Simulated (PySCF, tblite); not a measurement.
# C2H2BrF: protonation, part 3 of 4

tblite 0.8.0 and PySCF 2.14.0. Atoms count from 0.

### 22 Geometry optimisation at PBE0-D3(BJ)/def2-SVPD

This step treats C₂H₃BrF+, `F/C=C/[BrH+]`.

The job: settings as JSON, then the geometry in Å.

```
{"job": {"xc": "PBE0", "basis": "def2-SVPD", "d3": "d3bj", "grid": 1, "kind": "geom"}, "charge": 1, "multiplicity": 1}
F     -1.620131     0.389652     0.331129
C     -0.590987    -0.323872    -0.015583
C      0.610461     0.245841    -0.090476
Br     2.149860    -0.783122    -0.624319
H     -0.826276    -1.366486    -0.207882
H      0.810861     1.298170     0.054502
H      2.983770    -0.691211     0.527522
```

Log:

```text
step   0  E = -2750.70757736  max force = 0.017501
step   1  E = -2750.71002509  max force = 0.007223
step   2  E = -2750.71033434  max force = 0.004826
step   3  E = -2750.71056426  max force = 0.005351
step   4  E = -2750.71067630  max force = 0.002673
step   5  E = -2750.71071325  max force = 0.002711
step   6  E = -2750.71077212  max force = 0.000520
step   7  E = -2750.71077781  max force = 0.000487
step   8  E = -2750.71078064  max force = 0.000209
optimisation converged
```

Run time: 93 s. Hardware: 1 thread of Intel Xeon at 2.50GHz, shared host; peak memory 0.55 GiB.

Along the way:

| step | energy from step 0 (eV) | largest force component (eV/Å) |
| --- | --- | --- |
| 0 | 0.0000 | 0.8999 |
| 1 | -0.0666 | 0.3714 |
| 2 | -0.0750 | 0.2482 |
| 3 | -0.0813 | 0.2752 |
| 4 | -0.0843 | 0.1375 |
| 5 | -0.0853 | 0.1394 |
| 6 | -0.0869 | 0.0267 |
| 7 | -0.0871 | 0.0250 |
| 8 | -0.0872 | 0.0107 |

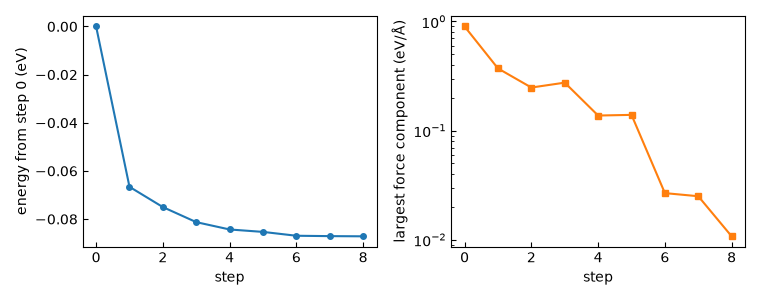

Energy and largest force along the relaxation.

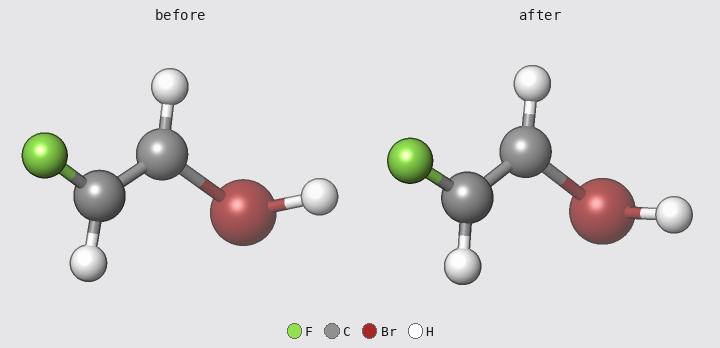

Before and after, at one scale.

Close pairs (by a distance rule), those that changed most:

| bond | before (Å) | after (Å) | change (Å) |
| --- | --- | --- | --- |
| C2–Br3 | 1.927 | 1.896 | -0.031 |
| Br3–H6 | 1.425 | 1.452 | +0.027 |
| C1–H4 | 1.086 | 1.095 | +0.009 |
| C2–H5 | 1.081 | 1.090 | +0.009 |
| C1–C2 | 1.332 | 1.339 | +0.007 |
| F0–C1 | 1.299 | 1.295 | -0.004 |

The next job starts from the end point, and lists it.

| at the end point | value |
| --- | --- |
| point group (found at 0.08 Å tolerance) | C1 |
| rotational constants (GHz, main isotopes) | 40.241, 1.687, 1.640 |

### 23 Single point (C2H3BrF+, F/C=C/[BrH+]): B3LYP-D3(BJ)/def2-TZVP

Geometry: PBE0-D3(BJ)/def2-SVPD.

The job: settings as JSON, then the geometry in Å.

```
{"job": {"kind": "sp", "xc": "B3LYP", "basis": "def2-TZVP", "d3": "d3bj", "grid": 2}, "charge": 1, "multiplicity": 1}
F     -1.601034     0.350321     0.339609
C     -0.534584    -0.310365     0.017407
C      0.629774     0.335028    -0.123523
Br     2.108476    -0.703952    -0.695724
H     -0.686401    -1.385925    -0.120833
H      0.831980     1.401057    -0.019940
H      2.767771    -0.917237     0.580454
```

Log:

```text
coarse grid: 30408 points
cycle   1  E = -2751.6754304374  dE = -1.382e-01  |g| = 6.301e-01  |ddm| = 2.212e+00
cycle   2  E = -2751.6051436714  dE =  7.029e-02  |g| = 9.343e-01  |ddm| = 1.043e+00
cycle   3  E = -2751.7343805988  dE = -1.292e-01  |g| = 1.853e-01  |ddm| = 6.927e-01
cycle   4  E = -2751.7389244719  dE = -4.544e-03  |g| = 4.159e-02  |ddm| = 1.140e-01
cycle   5  E = -2751.7391096035  dE = -1.851e-04  |g| = 2.532e-02  |ddm| = 3.955e-02
cycle   6  E = -2751.7392706681  dE = -1.611e-04  |g| = 4.830e-03  |ddm| = 1.782e-02
cycle   7  E = -2751.7392749910  dE = -4.323e-06  |g| = 1.367e-03  |ddm| = 3.555e-03
final grid: 63216 points
cycle   8  E = -2751.7392891073  dE =  4.719e-07  |g| = 2.003e-03  |ddm| = 2.545e-03
cycle   9  E = -2751.7392879356  dE =  1.172e-06  |g| = 3.036e-03  |ddm| = 3.317e-03
cycle  10  E = -2751.7392900743  dE = -2.139e-06  |g| = 2.375e-04  |ddm| = 1.913e-03
cycle  11  E = -2751.7392900876  dE = -1.331e-08  |g| = 3.462e-05  |ddm| = 1.697e-04
cycle  12  E = -2751.7392900878  dE = -2.156e-10  |g| = 1.071e-05  |ddm| = 2.625e-05
converged SCF energy = -2751.7392900878
```

It took 12 s on 1 thread of Intel Xeon at 2.50GHz, shared host; peak memory 0.58 GiB.

### 24 Single point (C2H3BrF+, F/C=C/[BrH+]): B3LYP-D3(BJ)/def2-TZVP in acetone

Geometry: PBE0-D3(BJ)/def2-SVPD.

Settings changed since step 23:

```diff
@@ -1,2 +1,2 @@
-{"job": {"kind": "sp", "xc": "B3LYP", "basis": "def2-TZVP", "d3": "d3bj", "grid": 2}, "charge": 1, "multiplicity": 1}
+{"job": {"kind": "sp", "xc": "B3LYP", "basis": "def2-TZVP", "d3": "d3bj", "grid": 2, "solvent": "acetone"}, "charge": 1, "multiplicity": 1}
 F     -1.601034     0.350321     0.339609
```

Log:

```text
final grid: 63216 points
cycle   1  E = -2751.8388111680  dE = -1.309e-03  |g| = 5.644e-02  |ddm| = 2.098e-01
cycle   2  E = -2751.8377733492  dE =  1.038e-03  |g| = 9.673e-02  |ddm| = 1.037e-01
cycle   3  E = -2751.8394532058  dE = -1.680e-03  |g| = 7.267e-03  |ddm| = 5.892e-02
cycle   4  E = -2751.8394660535  dE = -1.285e-05  |g| = 2.668e-03  |ddm| = 7.049e-03
cycle   5  E = -2751.8394676863  dE = -1.633e-06  |g| = 6.913e-04  |ddm| = 1.975e-03
cycle   6  E = -2751.8394677737  dE = -8.740e-08  |g| = 2.595e-04  |ddm| = 4.881e-04
cycle   7  E = -2751.8394677852  dE = -1.152e-08  |g| = 8.093e-05  |ddm| = 1.748e-04
cycle   8  E = -2751.8394677868  dE = -1.541e-09  |g| = 1.333e-05  |ddm| = 6.438e-05
converged SCF energy = -2751.8394677868
```

Wall time 13 s (1 thread of Intel Xeon at 2.50GHz, shared host); peak memory 0.6 GiB.

### 25 Single point (C2H3BrF+, F/C=C/[BrH+]): B3LYP-D3(BJ)/def2-TZVP in chloroform

Geometry: PBE0-D3(BJ)/def2-SVPD.

Settings changed since step 24:

```diff
@@ -1,2 +1,2 @@
-{"job": {"kind": "sp", "xc": "B3LYP", "basis": "def2-TZVP", "d3": "d3bj", "grid": 2, "solvent": "acetone"}, "charge": 1, "multiplicity": 1}
+{"job": {"kind": "sp", "xc": "B3LYP", "basis": "def2-TZVP", "d3": "d3bj", "grid": 2, "solvent": "chloroform"}, "charge": 1, "multiplicity": 1}
 F     -1.601034     0.350321     0.339609
```

Log:

```text
final grid: 63216 points
cycle   1  E = -2751.8211178784  dE = -7.236e-04  |g| = 4.619e-02  |ddm| = 1.660e-01
cycle   2  E = -2751.8203779125  dE =  7.400e-04  |g| = 8.070e-02  |ddm| = 8.890e-02
cycle   3  E = -2751.8215629974  dE = -1.185e-03  |g| = 6.245e-03  |ddm| = 4.971e-02
cycle   4  E = -2751.8215728241  dE = -9.827e-06  |g| = 2.240e-03  |ddm| = 6.246e-03
cycle   5  E = -2751.8215739965  dE = -1.172e-06  |g| = 5.467e-04  |ddm| = 1.598e-03
cycle   6  E = -2751.8215740500  dE = -5.351e-08  |g| = 1.850e-04  |ddm| = 3.764e-04
cycle   7  E = -2751.8215740559  dE = -5.863e-09  |g| = 6.228e-05  |ddm| = 1.296e-04
converged SCF energy = -2751.8215740559
```

It took 8.8 s on 1 thread of Intel Xeon at 2.50GHz, shared host; peak memory 0.61 GiB.

### 26 Geometry optimisation with GFN2-xTB

This step treats C₂H₃BrF+, `[FH+]/C=C/Br`.

The job: settings as JSON, then the geometry in Å.

```
{"job": {"kind": "relax", "xc": "GFN2-xTB", "basis": "xTB"}, "charge": 1, "multiplicity": 1}
F     -1.785100     0.382900     0.023400
C     -0.659800    -0.272800    -0.022300
C      0.528400     0.357500    -0.008700
Br     2.139100    -0.541800    -0.071800
H     -0.776100    -1.369300     0.002200
H      0.568300     1.451100    -0.010000
H     -2.094700     0.702500     0.810800
```

Log:

```text
step      E/eV     max force
  0    -380.78036    6.067
  1    -381.23553    1.673
  2    -381.27245    1.078
  3    -381.29805    0.541
  4    -381.31324    0.457
  5    -381.33074    0.416
  6    -381.34486    0.420
  7    -381.35798    0.314
  8    -381.36778    0.238
  9    -381.37241    0.184
 10    -381.37348    0.131
 11    -381.37439    0.114
 12    -381.37572    0.138
 13    -381.37701    0.137
 14    -381.37790    0.081
 15    -381.37841    0.074
 16    -381.37897    0.111
 17    -381.38002    0.179
 18    -381.38177    0.232
 19    -381.38393    0.219
 20    -381.38554    0.130
 21    -381.38628    0.059
 22    -381.38665    0.064
 23    -381.38716    0.096
 24    -381.38800    0.145
 25    -381.38898    0.181
 26    -381.39047    0.164
 27    -381.39229    0.153
 28    -381.39465    0.190
 29    -381.39636    0.431
 30    -381.39484    0.516
 31    -381.40230    0.188
 32    -381.40327    0.057
 33    -381.40377    0.110
 34    -381.40391    0.055
 35    -381.40403    0.034
 36    -381.40424    0.038
 37    -381.40462    0.038
 38    -381.40498    0.055
 39    -381.40520    0.059
 40    -381.40543    0.089
 41    -381.40569    0.061
 42    -381.40589    0.107
 43    -381.40614    0.055
 44    -381.40632    0.049
 45    -381.40648    0.032
 46    -381.40663    0.060
 47    -381.40685    0.029
 48    -381.40681    0.133
 49    -381.40702    0.010
 50    -381.40706    0.010
 51    -381.40707    0.056
 52    -381.40710    0.012
 53    -381.40711    0.010
 54    -381.40713    0.017
 55    -381.40714    0.009
```

The steps of the relaxation: (not every step is listed)

| step | energy from step 0 (eV) | largest force (eV/Å) |
| --- | --- | --- |
| 0 | 0.0000 | 6.0671 |
| 1 | -0.4552 | 1.6733 |
| 2 | -0.4921 | 1.0783 |
| 3 | -0.5177 | 0.5405 |
| 4 | -0.5329 | 0.4573 |
| 5 | -0.5504 | 0.4164 |
| 6 | -0.5645 | 0.4202 |
| 7 | -0.5776 | 0.3144 |
| 8 | -0.5874 | 0.2382 |
| 12 | -0.5954 | 0.1381 |
| 16 | -0.5986 | 0.1112 |
| 20 | -0.6052 | 0.1297 |
| 24 | -0.6076 | 0.1450 |
| 28 | -0.6143 | 0.1902 |
| 32 | -0.6229 | 0.0570 |
| 36 | -0.6239 | 0.0380 |
| 40 | -0.6251 | 0.0892 |
| 44 | -0.6260 | 0.0488 |
| 48 | -0.6265 | 0.1335 |
| 50 | -0.6267 | 0.0104 |
| 51 | -0.6267 | 0.0564 |
| 52 | -0.6267 | 0.0116 |
| 53 | -0.6268 | 0.0103 |
| 54 | -0.6268 | 0.0168 |
| 55 | -0.6268 | 0.0087 |

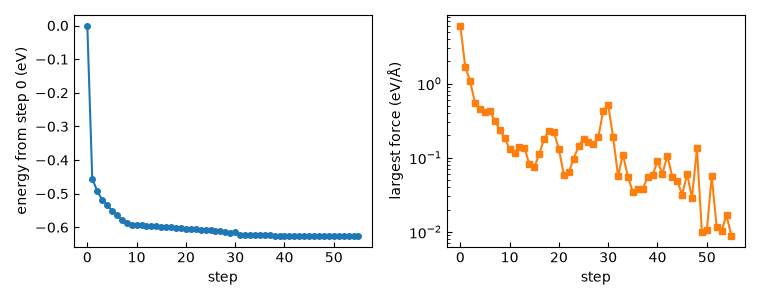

Energy and largest force along the relaxation.

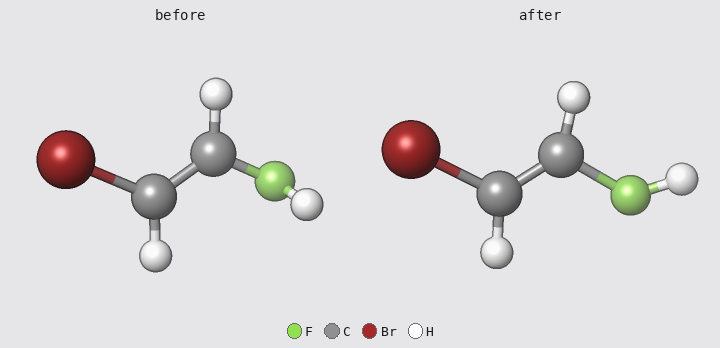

Before and after, at one scale.

Close pairs (by a distance rule), those that changed most:

| bond | before (Å) | after (Å) | change (Å) |
| --- | --- | --- | --- |
| F0–C1 | 1.303 | 1.511 | +0.207 |
| F0–H6 | 0.904 | 0.968 | +0.064 |
| C1–H4 | 1.103 | 1.075 | -0.028 |
| C1–C2 | 1.345 | 1.319 | -0.026 |
| C2–H5 | 1.094 | 1.084 | -0.011 |
| C2–Br3 | 1.846 | 1.855 | +0.009 |

The next job starts from the end point, and lists it.

### 27 Harmonic vibrations with GFN2-xTB

The job: settings as JSON, then the geometry in Å.

```
{"job": {"kind": "ir", "xc": "GFN2-xTB", "basis": "xTB"}, "charge": 1, "multiplicity": 1}
F     -1.730575     0.645090     0.295604
C     -0.517700    -0.236590     0.112642
C      0.651512     0.353649    -0.040808
Br     2.202416    -0.636554    -0.275618
H     -0.821519    -1.267294     0.128612
H      0.775447     1.430317    -0.038759
H     -2.639629     0.421483     0.541954
```

Log:

```text
mode    cm-1     km/mol
  1      70.0    316.78
  2     197.0      1.80
  3     214.5     12.81
  4     315.3     14.65
  5     569.0    170.75
  6     623.2     28.02
  7     659.3    268.43
  8     744.8     63.44
  9     903.8     69.64
 10    1108.0      2.90
 11    1162.4      1.02
 12    1575.9      9.88
 13    3033.8     29.34
 14    3126.1     49.79
 15    3186.5    626.87
ZPE 104.610  H(298)-E 122.274  G(298)-E 26.796 kJ/mol  S 320.23 J/(mol K)
```

Which atoms move in the most intense modes:

| cm⁻¹ | km/mol | atoms |
| --- | --- | --- |
| 70 | 316.8 | H6 93 % |
| 569 | 170.8 | H6 76 %, C1 12 % |
| 659 | 268.4 | C1 49 %, F0 30 % |
| 745 | 63.4 | C2 61 %, H5 12 %, C1 12 % |
| 904 | 69.6 | H5 64 %, H4 25 %, C2 11 % |
| 3034 | 29.3 | H5 92 % |
| 3126 | 49.8 | H4 91 % |
| 3186 | 626.9 | H6 95 % |

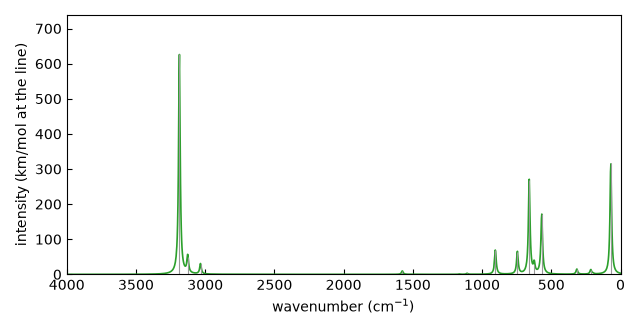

The infrared spectrum from these modes, unscaled. Lines are broadened to a width of 14 cm⁻¹ (Lorentzian).

### 28 Optimising the geometry at PBE0-D3(BJ)/def2-SVPD

This step treats C2H3BrF+, `[FH+]/C=C/Br`.

Settings changed since step 27:

```diff
@@ -1,2 +1,2 @@
-{"job": {"kind": "ir", "xc": "GFN2-xTB", "basis": "xTB"}, "charge": 1, "multiplicity": 1}
+{"job": {"xc": "PBE0", "basis": "def2-SVPD", "d3": "d3bj", "grid": 1, "kind": "geom"}, "charge": 1, "multiplicity": 1}
 F     -1.730575     0.645090     0.295604
```

Log:

```text
step   0  E = -2750.67228158  max force = 0.023849
step   1  E = -2750.67825994  max force = 0.007522
step   2  E = -2750.67884386  max force = 0.006230
step   3  E = -2750.67894374  max force = 0.004364
step   4  E = -2750.67916186  max force = 0.003426
step   5  E = -2750.67922364  max force = 0.002531
step   6  E = -2750.67928994  max force = 0.001346
step   7  E = -2750.67940097  max force = 0.001507
step   8  E = -2750.67942799  max force = 0.001858
step   9  E = -2750.67958853  max force = 0.002832
step  10  E = -2750.67932743  max force = 0.005356
step  11  E = -2750.67961700  max force = 0.002514
step  12  E = -2750.67973865  max force = 0.001996
step  13  E = -2750.67985179  max force = 0.001587
step  14  E = -2750.67997638  max force = 0.002395
step  15  E = -2750.68005337  max force = 0.002794
step  16  E = -2750.68010335  max force = 0.002011
step  17  E = -2750.68028241  max force = 0.001160
step  18  E = -2750.68029252  max force = 0.000773
step  19  E = -2750.68029606  max force = 0.000335
optimisation converged
```

Run time: 3.7 min. Hardware: 1 thread of Intel Xeon at 2.50GHz, shared host; peak memory 0.55 GiB.

Along the way: (the energy doesn't fall at every step)

| step | energy from step 0 (eV) | largest force component (eV/Å) |
| --- | --- | --- |
| 0 | 0.0000 | 1.2264 |
| 1 | -0.1627 | 0.3868 |
| 2 | -0.1786 | 0.3204 |
| 3 | -0.1813 | 0.2244 |
| 4 | -0.1872 | 0.1762 |
| 5 | -0.1889 | 0.1301 |
| 6 | -0.1907 | 0.0692 |
| 7 | -0.1937 | 0.0775 |
| 8 | -0.1945 | 0.0955 |
| 9 | -0.1988 | 0.1456 |
| 10 | -0.1917 | 0.2754 |
| 11 | -0.1996 | 0.1293 |
| 12 | -0.2029 | 0.1026 |
| 13 | -0.2060 | 0.0816 |
| 14 | -0.2094 | 0.1232 |
| 15 | -0.2115 | 0.1437 |
| 16 | -0.2128 | 0.1034 |
| 17 | -0.2177 | 0.0596 |
| 18 | -0.2180 | 0.0397 |
| 19 | -0.2181 | 0.0172 |

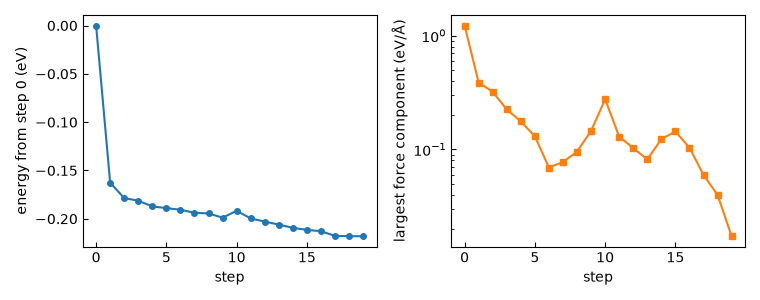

Energy and largest force along the relaxation.

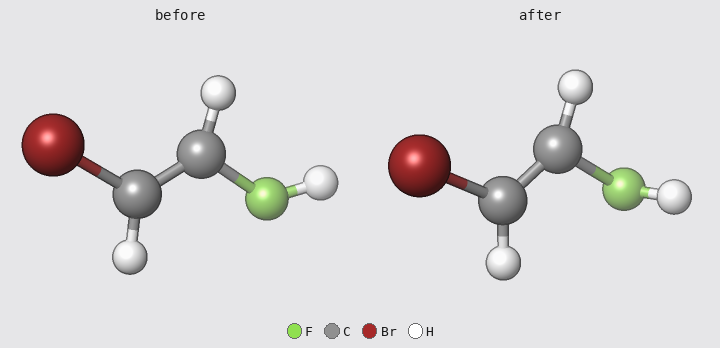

Before and after, at one scale.

Close pairs (by a distance rule), those that changed most:

| bond | before (Å) | after (Å) | change (Å) |
| --- | --- | --- | --- |
| F0–C1 | 1.511 | 1.620 | +0.109 |
| F0–H6 | 0.968 | 0.947 | -0.021 |
| C1–H4 | 1.075 | 1.086 | +0.011 |
| C2–H5 | 1.084 | 1.095 | +0.011 |
| C2–Br3 | 1.855 | 1.847 | -0.008 |
| C1–C2 | 1.319 | 1.312 | -0.007 |

The final coordinates are the input of the step that follows.

| at the end point | value |
| --- | --- |
| point group (found at 0.08 Å tolerance) | C1 |
| rotational constants (GHz, main isotopes) | 45.094, 1.537, 1.492 |

### 29 Single point (C2H3BrF+, F.[CH+]=CBr): B3LYP-D3(BJ)/def2-TZVP

Geometry: PBE0-D3(BJ)/def2-SVPD.

The job: settings as JSON, then the geometry in Å.

```
{"job": {"kind": "sp", "xc": "B3LYP", "basis": "def2-TZVP", "d3": "d3bj", "grid": 2}, "charge": 1, "multiplicity": 1}
F     -1.837636     0.494224    -0.014704
C     -0.471616    -0.375879     0.024872
C      0.585987     0.399302    -0.012137
Br     2.250526    -0.401393    -0.032891
H     -0.819910    -1.404055    -0.007053
H      0.535652     1.492963    -0.032415
H     -2.323378     0.505047     0.798022
```

Log:

```text
coarse grid: 30408 points
cycle   1  E = -2751.6694702836  dE = -3.082e-01  |g| = 4.875e-01  |ddm| = 2.105e+00
cycle   2  E = -2751.6423717812  dE =  2.710e-02  |g| = 5.630e-01  |ddm| = 8.205e-01
cycle   3  E = -2751.7066638738  dE = -6.429e-02  |g| = 1.861e-01  |ddm| = 4.852e-01
cycle   4  E = -2751.7140379327  dE = -7.374e-03  |g| = 3.298e-02  |ddm| = 1.363e-01
cycle   5  E = -2751.7141801857  dE = -1.423e-04  |g| = 2.155e-02  |ddm| = 3.225e-02
cycle   6  E = -2751.7142762933  dE = -9.611e-05  |g| = 2.943e-03  |ddm| = 1.257e-02
cycle   7  E = -2751.7142777606  dE = -1.467e-06  |g| = 6.677e-04  |ddm| = 2.543e-03
final grid: 63216 points
cycle   8  E = -2751.7142809648  dE =  7.284e-08  |g| = 9.654e-04  |ddm| = 1.775e-03
cycle   9  E = -2751.7142806643  dE =  3.005e-07  |g| = 1.533e-03  |ddm| = 1.990e-03
cycle  10  E = -2751.7142811615  dE = -4.972e-07  |g| = 1.078e-04  |ddm| = 1.188e-03
cycle  11  E = -2751.7142811638  dE = -2.304e-09  |g| = 2.744e-05  |ddm| = 8.636e-05
converged SCF energy = -2751.7142811638
```

Wall time 11 s (1 thread of Intel Xeon at 2.50GHz, shared host); peak memory 0.59 GiB.

### 30 Protonation: B3LYP-D3(BJ)/def2-TZVP

This step combines the energies above: geometries from PBE0-D3(BJ)/def2-SVPD, zero-point and thermal terms from GFN2-xTB.

The job: settings as JSON, then the geometry in Å.

```
{"job": {"kind": "pa", "geom": {"xc": "PBE0", "basis": "def2-SVPD", "d3": "d3bj", "grid": 1}, "level": {"xc": "B3LYP", "basis": "def2-TZVP", "d3": "d3bj", "solvents": ["acetone", "chloroform"]}}, "charge": 0, "multiplicity": 1}
F     -1.801392     0.388995     0.028705
C     -0.649089    -0.281464     0.000718
C      0.510907     0.365135    -0.011849
Br     2.141559    -0.556422    -0.051215
H     -0.772840    -1.365467    -0.009158
H      0.579294     1.452860    -0.001249
```

Output (the driver's rows laid out field by field):

```text
protonation site by site, B3LYP-D3(BJ)/def2-TZVP // PBE0-D3(BJ)/def2-SVPD

row 1
  formula                 C2H3BrF
  charge                  1
  multiplicity            1
  smiles                  FCC=[Br+]
  kept                    yes
  pieces                  1
  point_group             Cs
  atom                    1
  element                 C
  electronic              703.48
  enthalpy                687.03
  free_energy             656.37
  solution                acetone 910.24, chloroform 865.64
  share_gas               9.848e-10
  share_solution          acetone 5.518e-08, chloroform 1.973e-08

row 2
  formula                 C2H3BrF
  charge                  1
  multiplicity            1
  smiles                  F[C@H]1C[Br+]1
  kept                    no
  pieces                  1
  point_group             C1
  atom                    2
  element                 C
  faults                  thermal_terms_from_another_structure
  bonds                   0 1; 1 2; 1 3; 1 4; 2 3; 2 5; 2 6
  electronic              751.99
  enthalpy                736.83
  free_energy             707.78
  solution                acetone 951.67, chloroform 909.62
  share_gas               1.0
  share_solution          acetone 1.0, chloroform 1.0

row 3
  formula                 C2H3BrF
  charge                  1
  multiplicity            1
  smiles                  F/C=C/[BrH+]
  kept                    yes
  pieces                  1
  point_group             C1
  atom                    3
  element                 Br
  electronic              659.73
  enthalpy                647.48
  free_energy             619.52
  solution                acetone 872.68, chloroform 828.08
  share_gas               3.448e-16
  share_solution          acetone 1.451e-14, chloroform 5.186e-15
```

Wall time 13 min (1 thread of Intel Xeon at 2.50GHz, shared host); peak memory 0.59 GiB.

Energy given off on adding a proton (kJ/mol, gas phase, 298 K for the thermal columns):

| site | product | electronic | enthalpy | free energy |
| --- | --- | --- | --- | --- |
| C1 | FCC=[Br+] | 703.5 | 687.0 | 656.4 |
| C2 | F[C@H]1C[Br+]1 (rearranged) | 752.0 | 736.8 | 707.8 |
| Br3 | F/C=C/[BrH+] | 659.7 | 647.5 | 619.5 |

Free energies in a continuum (kJ/mol, same sign; the bare proton is left unsolvated, so these are no solution acidities or basicities): acetone: C1 910.2, C2 951.7, Br3 872.7; chloroform: C1 865.6, C2 909.6, Br3 828.1.

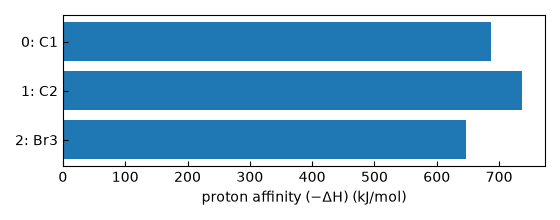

Energy given off on adding a proton, as enthalpies.

The driver flags rows whose values are rough: thermal terms taken from another structure (C2).

(Part 3 of 4 ends here.)
